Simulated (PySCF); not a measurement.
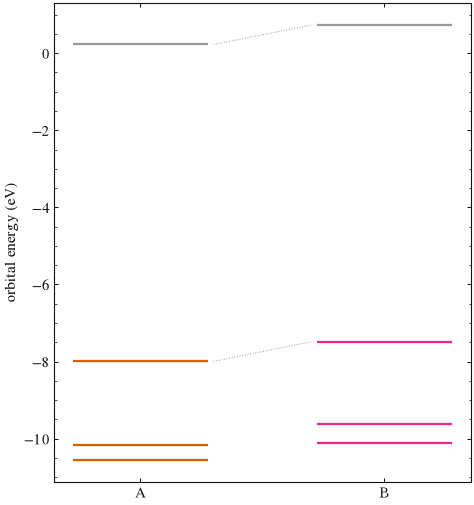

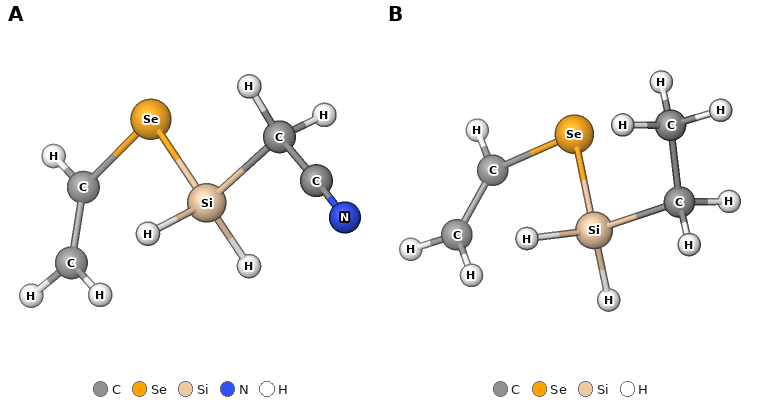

Related molecules: A is C₄H₇NSeSi, SMILES C=C[Se][SiH2]CC#N; B is C₄H₁₀SeSi, SMILES C=C[Se][SiH2]CC. Frontier orbital energies, CAM-B3LYP/def2-SVPD in PySCF, at a GFN2-xTB geometry (no frequency check); drawn are at most three filled levels and, in grey, the LUMO with any level within 0.03 eV of it; dotted lines join the HOMOs and the LUMOs.

What does the change do to the frontier levels?

From A to B the HOMO rises by 0.51 eV and the LUMO rises by 0.50 eV, so the separation goes from 8.22 to 8.22 eV.

Limits of at least one run: empty levels above zero depend strongly on the basis; one conformer of a flexible molecule; spin-orbit coupling is left out, and with Se it can shift these levels and split any degenerate set; the tight-binding geometry is rougher than a DFT one and adds to the error.

Of two timed runs behind this (TDDFT CAM-B3LYP/def2-SVPD; inputs of 14 to 16 atoms), the shorter took 53 s of wall time and the longer 54 s, on one thread of Arm Neoverse V2. The hosts were shared with other jobs, which can slow a run.
